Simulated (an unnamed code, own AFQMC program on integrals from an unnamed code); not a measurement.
# CH₅Al (singlet): AFQMC on the coupled-cluster ladder at scale of all distances = 1.482, 6-31G, part 3 of 3

unnamed code, Gaussian basis, and an in-house AFQMC program on its integrals; all values are calculated; 6-31G, frozen cores. Earlier steps stand in the parts before.

## 18. Phaseless AFQMC, single-determinant trial on UHF

It reads the integrals that the CCSD(T) run on this determinant wrote.

Launch:

```console
$ afqmc ham --method phaseless --trial hf --walkers 120 --populations 1 --least-time 40 --time-step 0.005 --steps-per-block 20 --equilibration-blocks 160 --max-blocks 600 --target-error 0.00252 --factor-cut 1e-05 --start spin_pure --seed 5540 --taylor-order 6
```

Log:

```text
orbitals 26  electrons 6 6  factors 168 of 425
reference energy -282.19263977 Eh
CCSD correlation -0.22276559 Eh in 21 cycles, weight of the determinant in the CISD state 0.5787
energy of the start -282.221512 Eh
 block  time / (1/Eh)  mean weight  energy / Eh
     1     0.100  1.0011  -282.246037
     2     0.200  1.0014  -282.267699
     3     0.300  1.0022  -282.291602
     4     0.400  1.0008  -282.322820
     5     0.500  1.0009  -282.345716
     6     0.600  1.0005  -282.355636
     7     0.700  1.0011  -282.358283
     8     0.800  1.0013  -282.361249
     9     0.900  1.0002  -282.360377
    10     1.000  1.0005  -282.366077
    20     2.000  1.0008  -282.388488
    39     3.900  0.9992  -282.417505
    58     5.800  1.0004  -282.406142
    77     7.700  0.9990  -282.465162
    96     9.600  1.0004  -282.441677
   115    11.500  1.0028  -282.414134
   134    13.400  1.0013  -282.422284
   153    15.300  1.0001  -282.405113
   172    17.200  1.0014  -282.476858
   191    19.100  0.9998  -282.435570
   210    21.000  1.0006  -282.425119
   229    22.900  0.9983  -282.455037
   248    24.800  1.0006  -282.441314
   267    26.700  0.9979  -282.428502
   286    28.600  0.9994  -282.399400
   305    30.500  0.9991  -282.434404
   324    32.400  0.9987  -282.407177
   343    34.300  0.9992  -282.422516
   362    36.200  1.0019  -282.564307
   381    38.100  1.0021  -282.506197
   400    40.000  1.0012  -282.436808
   419    41.900  1.0017  -282.446477
   438    43.800  0.9994  -282.416825
   457    45.700  1.0011  -282.408800
   476    47.600  1.0003  -282.437779
   495    49.500  0.9992  -282.444944
   514    51.400  0.9984  -282.418189
   533    53.300  0.9999  -282.419515
   552    55.200  1.0007  -282.449255
   571    57.100  1.0003  -282.401179
   590    59.000  1.0002  -282.455946
   609    60.900  0.9988  -282.391605
   628    62.800  1.0010  -282.383834
   647    64.700  0.9997  -282.451548
   666    66.600  0.9991  -282.455697
   685    68.500  0.9993  -282.402460
   704    70.400  1.0005  -282.436320
   723    72.300  1.0012  -282.455456
   742    74.200  1.0001  -282.462213
blocks merged  error / Eh  count
     1  0.001333  600
     2  0.001823  300
     4  0.002472  150
     8  0.003226  75
    16  0.004208  37
    32  0.004693  18
    64  0.005387  9
energy -282.437688 +/- 0.004693 Eh
```

Energy -7685.5210 ± 0.1277 eV. Caveats: constraint bias not in the error; error above the target; large difference.

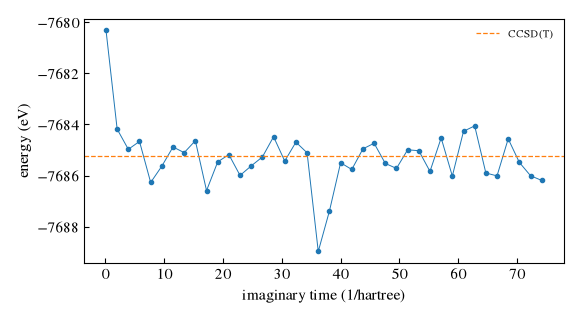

Block energies along the walk.

## 19. Phaseless AFQMC, first-order trial on UHF (settings varied)

It reads the integrals that the CCSD(T) run on this determinant wrote.

Launch:

```console
$ afqmc ham --method phaseless --trial mp1 --walkers 160 --populations 1 --least-time 40 --time-step 0.0025 --steps-per-block 50 --equilibration-blocks 24 --max-blocks 160 --target-error 0.00168 --factor-cut 1e-05 --start determinant --seed 6167 --taylor-order 4
```

Log:

```text
orbitals 26  electrons 6 6  factors 168 of 425
reference energy -282.19263977 Eh
CCSD correlation -0.22276559 Eh in 21 cycles, weight of the determinant in the CISD state 0.5787
energy of the start -282.326921 Eh
 block  time / (1/Eh)  mean weight  energy / Eh
     1     0.125  1.0000  -282.330415
     2     0.250  1.0002  -282.334305
     3     0.375  1.0003  -282.338676
     4     0.500  0.9996  -282.343283
     5     0.625  0.9998  -282.346751
     6     0.750  1.0006  -282.350204
     7     0.875  1.0002  -282.353056
     8     1.000  0.9998  -282.355983
     9     1.125  1.0002  -282.357256
    10     1.250  0.9999  -282.360806
    13     1.625  1.0000  -282.367436
    17     2.125  1.0001  -282.372260
    21     2.625  1.0001  -282.382454
    25     3.125  0.9998  -282.380552
    29     3.625  0.9999  -282.379726
    33     4.125  0.9999  -282.382809
    37     4.625  1.0001  -282.389272
    41     5.125  0.9997  -282.388492
    45     5.625  0.9997  -282.393184
    49     6.125  1.0000  -282.397593
    53     6.625  0.9996  -282.401735
    57     7.125  0.9998  -282.399543
    61     7.625  1.0000  -282.397229
    65     8.125  1.0002  -282.402007
    69     8.625  1.0001  -282.403539
    73     9.125  1.0003  -282.406406
    77     9.625  1.0000  -282.412883
    81    10.125  1.0001  -282.410637
    85    10.625  1.0000  -282.407255
    89    11.125  0.9997  -282.414344
    93    11.625  1.0001  -282.405863
    97    12.125  0.9998  -282.408671
   101    12.625  0.9996  -282.415722
   105    13.125  0.9997  -282.416191
   109    13.625  1.0000  -282.413995
   113    14.125  1.0001  -282.419289
   117    14.625  1.0004  -282.416341
   121    15.125  0.9998  -282.417914
   125    15.625  0.9998  -282.412303
   129    16.125  0.9999  -282.414693
   133    16.625  1.0003  -282.420101
   137    17.125  1.0004  -282.430443
   141    17.625  1.0001  -282.422436
   145    18.125  1.0000  -282.418246
   149    18.625  1.0001  -282.418982
   153    19.125  1.0001  -282.419309
   157    19.625  0.9991  -282.434153
   161    20.125  0.9999  -282.419901
   165    20.625  0.9998  -282.418880
   169    21.125  1.0002  -282.422595
   173    21.625  0.9997  -282.420701
   177    22.125  0.9999  -282.421335
   181    22.625  0.9999  -282.423003
blocks merged  error / Eh  count
     1  0.001018  160
     2  0.001434  80
     4  0.002026  40
     8  0.002853  20
    16  0.004049  10
energy -282.410854 +/- 0.002853 Eh
```

Energy -7684.7908 ± 0.0776 eV. The run doesn't count as converged. Caveats: constraint bias not in the error; error not settled; halves of the run differ; error above the target; large difference. The error still grows with block length (0.0551 to 0.1102 eV), so the bar may be too small.

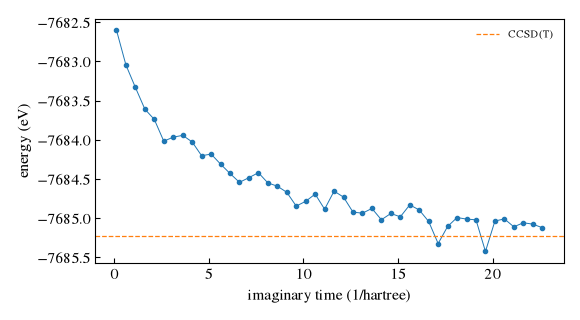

Block energies along the walk.

## 20. Phaseless AFQMC, single-determinant trial on UHF (settings varied)

It reads the integrals that the CCSD(T) run on this determinant wrote.

Launch:

```console
$ afqmc ham --method phaseless --trial hf --walkers 20 --populations 1 --least-time 40 --time-step 0.02 --steps-per-block 10 --equilibration-blocks 50 --max-blocks 200 --target-error 0.00168 --factor-cut 1e-05 --start spin_pure --seed 2648 --taylor-order 8
```

Log:

```text
orbitals 26  electrons 6 6  factors 168 of 425
reference energy -282.19263977 Eh
CCSD correlation -0.22276559 Eh in 21 cycles, weight of the determinant in the CISD state 0.5787
energy of the start -282.221512 Eh
 block  time / (1/Eh)  mean weight  energy / Eh
     1     0.200  1.0038  -282.259061
     2     0.400  0.9994  -282.278287
     3     0.600  1.0082  -282.301753
     4     0.800  1.0231  -282.348856
     5     1.000  0.9833  -282.358526
     6     1.200  1.0147  -282.393907
     7     1.400  1.0240  -282.396247
     8     1.600  1.0212  -282.434218
     9     1.800  1.0022  -282.432219
    10     2.000  1.0324  -282.414527
    13     2.600  0.9974  -282.357926
    19     3.800  1.0052  -282.398381
    25     5.000  1.0197  -282.401550
    31     6.200  1.0078  -282.526046
    37     7.400  1.0076  -282.390498
    43     8.600  1.0015  -282.380127
    49     9.800  0.9974  -282.380747
    55    11.000  0.9939  -282.426963
    61    12.200  1.0065  -282.348734
    67    13.400  0.9874  -282.428027
    73    14.600  1.0084  -282.408548
    79    15.800  0.9969  -282.423360
    85    17.000  1.0179  -282.407574
    91    18.200  1.0122  -282.379526
    97    19.400  0.9969  -282.395753
   103    20.600  1.0070  -282.439926
   109    21.800  1.0092  -282.322144
   115    23.000  1.0016  -282.429427
   121    24.200  0.9975  -282.398429
   127    25.400  1.0057  -282.481047
   133    26.600  0.9800  -282.410251
   139    27.800  0.9846  -282.390112
   145    29.000  1.0134  -282.468664
   151    30.200  1.0091  -282.444849
   157    31.400  1.0129  -282.463384
   163    32.600  0.9947  -282.452627
   169    33.800  1.0128  -282.415623
   175    35.000  1.0088  -282.380287
   181    36.200  0.9991  -282.394663
   187    37.400  1.0094  -282.495291
   193    38.600  1.0085  -282.454759
   199    39.800  0.9995  -282.481402
   205    41.000  1.0135  -282.492289
   211    42.200  1.0192  -282.444389
   217    43.400  0.9995  -282.396370
   223    44.600  0.9933  -282.436942
   229    45.800  0.9873  -282.410471
   235    47.000  1.0014  -282.571745
   241    48.200  1.0030  -282.523955
   247    49.400  1.0027  -282.402260
blocks merged  error / Eh  count
     1  0.004051  200
     2  0.005329  100
     4  0.006834  50
     8  0.008421  25
    16  0.009624  12
energy -282.436020 +/- 0.008421 Eh
```

Energy -7685.4756 ± 0.2291 eV. The run doesn't count as converged. Caveats: constraint bias not in the error; error above the target; large difference.

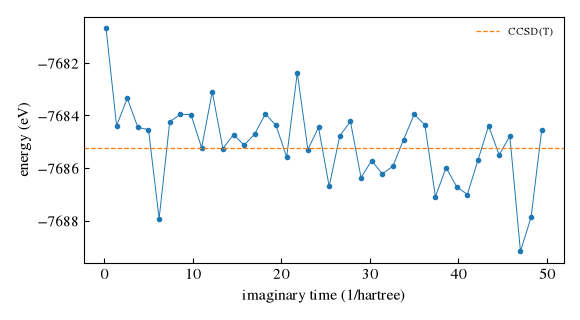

Block energies along the walk.

## 21. Phaseless AFQMC, CID trial on UHF (settings varied)

It reads the integrals that the CCSD(T) run on this determinant wrote.

Launch:

```console
$ afqmc ham --method phaseless --trial cid --walkers 2 --populations 1 --least-time 40 --time-step 0.0025 --steps-per-block 25 --equilibration-blocks 96 --max-blocks 640 --target-error 0.00168 --factor-cut 1e-05 --start determinant --seed 7602 --taylor-order 8
```

Log:

```text
orbitals 26  electrons 6 6  factors 168 of 425
reference energy -282.19263977 Eh
CCSD correlation -0.22276559 Eh in 21 cycles, weight of the determinant in the CISD state 0.5787
energy of the start -282.406637 Eh
 block  time / (1/Eh)  mean weight  energy / Eh
     1     0.062  0.9992  -282.401524
     2     0.125  1.0001  -282.401431
     3     0.188  1.0034  -282.399871
     4     0.250  0.9955  -282.399663
     5     0.312  0.9992  -282.388877
     6     0.375  1.0012  -282.392088
     7     0.438  0.9993  -282.389924
     8     0.500  1.0007  -282.388849
     9     0.562  0.9983  -282.385602
    10     0.625  1.0021  -282.401653
    19     1.188  1.0012  -282.378567
    37     2.312  1.0019  -282.387529
    55     3.438  0.9974  -282.387787
    73     4.562  1.0030  -282.415259
    91     5.688  0.9999  -282.418784
   109     6.813  1.0042  -282.432346
   127     7.938  0.9973  -282.429830
   145     9.062  1.0003  -282.414958
   163    10.188  0.9981  -282.408467
   181    11.312  1.0017  -282.407211
   199    12.438  1.0015  -282.442024
   217    13.562  1.0008  -282.456332
   235    14.688  1.0025  -282.429305
   253    15.813  1.0036  -282.386740
   271    16.938  1.0042  -282.404792
   289    18.062  0.9994  -282.442142
   307    19.188  1.0036  -282.537649
   325    20.312  1.0004  -282.539101
   343    21.438  1.0052  -282.438696
   361    22.562  1.0023  -282.409848
   379    23.688  1.0013  -282.443801
   397    24.812  1.0000  -282.439131
   415    25.938  0.9973  -282.460447
   433    27.062  1.0000  -282.443193
   451    28.188  0.9969  -282.471439
   469    29.313  0.9967  -282.399304
   487    30.438  0.9921  -282.424345
   505    31.562  1.0000  -282.471715
   523    32.688  0.9995  -282.452202
   541    33.812  0.9913  -282.426263
   559    34.938  1.0007  -282.408560
   577    36.062  1.0047  -282.636550
   595    37.188  0.9999  -282.497345
   613    38.312  1.0011  -282.427993
   631    39.438  1.0022  -282.427358
   649    40.562  1.0002  -282.444816
   667    41.688  1.0006  -282.437628
   685    42.812  1.0013  -282.424521
   703    43.938  0.9952  -282.413237
   721    45.062  0.9971  -282.425070
blocks merged  error / Eh  count
     1  0.002945  640
     2  0.004030  320
     4  0.005506  160
     8  0.006773  80
    16  0.008887  40
    32  0.009354  20
    64  0.012586  10
energy -282.445215 +/- 0.009354 Eh
```

Energy -7685.7258 ± 0.2545 eV. The run doesn't count as converged. Caveats: constraint bias not in the error; error above the target; large difference. The error still grows with block length (0.2418 to 0.3425 eV), so the bar may be too small.

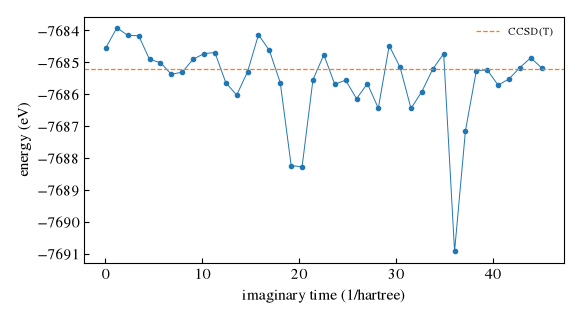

Block energies along the walk.

## 22. All levels side by side

On the RHF determinant, counted from CCSDT(Q) (a yardstick, not exact):

```csv
level,energy (eV),from CCSDT(Q) (kJ/mol),statistical error (kJ/mol)
HF,-7677.9496,+732.1,
MP2,-7683.3566,+210.4,
CCSD,-7685.0434,+47.7,
CCSD(T),-7685.4374,+9.7,
CCSDT(Q),-7685.5375,0.0,
"Phaseless AFQMC, CISD trial, step 0.005, 60 walkers",-7685.4170,+11.6,3.8
"Phaseless AFQMC, single-determinant trial, step 0.005, 120 walkers",-7685.4253,+10.8,11.8
```

On the UHF determinant, counted from CCSDT(Q) (a yardstick, not exact):

```
                                                             level  energy (eV)  from CCSDT(Q) (kJ/mol)  statistical error (kJ/mol)
                                                                HF   -7678.8529                  +644.1                                     
                                                               MP2   -7682.5069                  +291.5                                     
                                                              CCSD   -7684.9147                   +59.2                                     
                                                           CCSD(T)   -7685.2245                   +29.3                                     
                                                          CCSDT(Q)   -7685.5283                     0.0                                     
               Phaseless AFQMC, CISD trial, step 0.005, 60 walkers   -7685.4443                    +8.1                         5.0
Phaseless AFQMC, single-determinant trial, step 0.005, 120 walkers   -7685.5210                    +0.7                        12.3
```

The functionals' totals stand on their own zeros and serve differences with other points: PBE -7698.272 eV; r2SCAN -7701.558 eV; PBE0 -7698.139 eV; B3LYP -7703.916 eV; wB97M-V -7700.868 eV; B2PLYP -7697.087 eV.

## 23. Results

This closing draws on all 3 parts.

```
                                                      quantity                value
                                  CCSD(T) on RHF from CCSDT(Q)          +9.7 kJ/mol
              Phaseless AFQMC, CISD trial on RHF from CCSDT(Q)   +11.6 ± 3.8 kJ/mol
Phaseless AFQMC, single-determinant trial on RHF from CCSDT(Q)  +10.8 ± 11.8 kJ/mol
                                  CCSD(T) on UHF from CCSDT(Q)         +29.3 kJ/mol
              Phaseless AFQMC, CISD trial on UHF from CCSDT(Q)    +8.1 ± 5.0 kJ/mol
Phaseless AFQMC, single-determinant trial on UHF from CCSDT(Q)   +0.7 ± 12.3 kJ/mol
```

What this shows: On RHF the phaseless walk with the CISD trial lies +11.6 kJ/mol from CCSDT(Q), 3 times its error bar. On UHF the phaseless walk with the CISD trial lies +8.1 kJ/mol from CCSDT(Q), within three error bars. Error bars are statistical and leave out the constraint, the time step and what remains of the start.
